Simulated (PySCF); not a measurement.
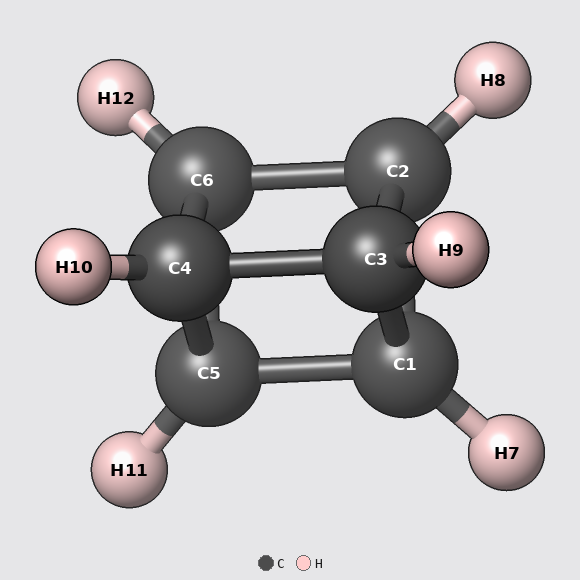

The computed structure is the end point of a GFN2-xTB optimisation. No frequency run is at hand to confirm it as a minimum. Level of theory: delta-SCF UKS SCAN, pcX-2 on the ionised atom, pcseg-1 elsewhere, spin-free X2C (PySCF 2.14.0).

Give the core-electron binding energies (to vacuum) of C1 1s.

```json
{"atom": "C1", "level": "1s", "binding energy (eV)": "290.4"}
```

The PySCF run behind this (12 atoms in its input) took 6.4 s of wall time on one thread (processor not recorded).
